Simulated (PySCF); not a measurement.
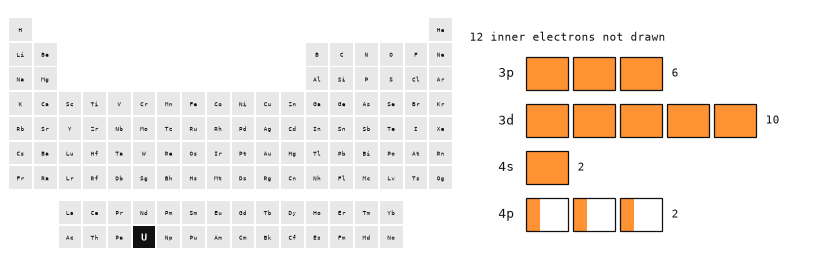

*Left, the place of uranium in the periodic table; right, the outer shells of the nominal configuration: a box for each of the 2l + 1 orbitals, shaded by the share of the shell that is filled, with the electron count at the right.*

Atomic calculation, with input and output: U⁶⁰⁺

System: U⁶⁰⁺, configuration 1s2 2s2 2p6 3s2 3p6 3d10 4s2 4p2, multiplicity 3.
Method: unrestricted LDA, even-tempered 18s14p7d4f4g, spin-free X2C-1e, Gaussian nucleus (PySCF).

## Input file
```python
from pyscf import gto, scf, dft, mp, cc
mol = gto.M(atom="U 0 0 0", charge=60, spin=2, symmetry="D2h",
            basis=gto.etbs([(0, 18, 9.2, 2.5), (1, 14, 12, 2.5), (2, 7, 21, 2.5), (3, 4, 56, 2.7), (4, 4, 84, 2.7)]),
            nucmod="G")
mf = dft.UKS(mol, xc="LDA,VWN").sfx2c1e()
mf.irrep_nelec = {'Ag': (6, 6), 'B1g': (1, 1), 'B2g': (1, 1), 'B3g': (1, 1), 'B1u': (3, 2), 'B2u': (3, 2), 'B3u': (2, 2)}
mf.kernel()
```

The script is an equivalent of what the driver set up; the driver started from orbitals of its own, so the log can be shorter than this script's would be, and it computed the properties (radii, ⟨L²⟩, response) afterwards. It held the occupations shell by shell, which the script's counts by irreducible representation don't always enforce.

Hardware: 1 CPU thread, shared host.

## Output (extracts)
```
damping factor = 0
level_shift factor = 0
DIIS = <class 'pyscf.scf.diis.CDIIS'>
diis_start_cycle = 1
diis_space = 10
diis_damp = 0
SCF conv_tol = 1e-09
SCF conv_tol_grad = None
number electrons alpha = 17  beta = 15
XC functionals = LDA,VWN
    P. A. M. Dirac.,  Math. Proc. Cambridge Philos. Soc. 26, 376 (1930)
    F. Bloch.,  Z. Phys. 57, 545 (1929)
    S. H. Vosko, L. Wilk, and M. Nusair.,  Can. J. Phys. 58, 1200 (1980)
cycle= 1 E= -24959.869225674  delta_E= -0.0414  |g|= 0.118  |ddm|= 0.0737
cycle= 2 E= -24959.8692540558  delta_E= -2.84e-05  |g|= 0.0133  |ddm|= 0.00324
cycle= 3 E= -24959.8692546581  delta_E= -6.02e-07  |g|= 0.000803  |ddm|= 0.000443
cycle= 4 E= -24959.8692546607  delta_E= -2.52e-09  |g|= 7.11e-06  |ddm|= 2.62e-05
cycle= 5 E= -24959.8692546606  delta_E= 2.18e-11  |g|= 5.98e-08  |ddm|= 2.39e-07
converged SCF energy = -24959.8692546606  <S^2> = 2.0000468  2S+1 = 3.0000312
```

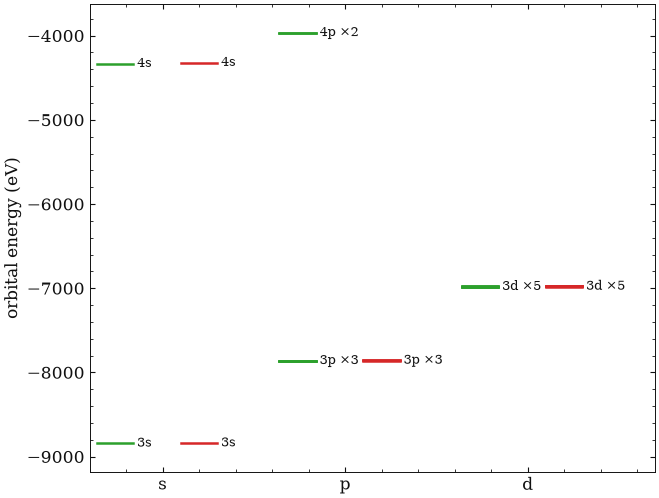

*Orbital energies of the mean field, from the top down to −8841 eV, by angular momentum, α spin at the left of each column and β at the right; ×n counts the orbitals under one label. Empty levels that the record names by l alone aren't drawn.*

The highest filled orbital is 4p α at −3964 eV, the lowest empty one p α at −3967 eV.

## Results in brief

- outcome: converged
- total energy: −24959.8693 hartree
- ⟨S²⟩: 2.000
- ⟨L²⟩: 2.00
- SCF iterations: 5
- CPU time: 2.8 s (integrals apart)

## Notes

The driver held the occupations shell by shell, and empty p levels lie below the filled 4p.
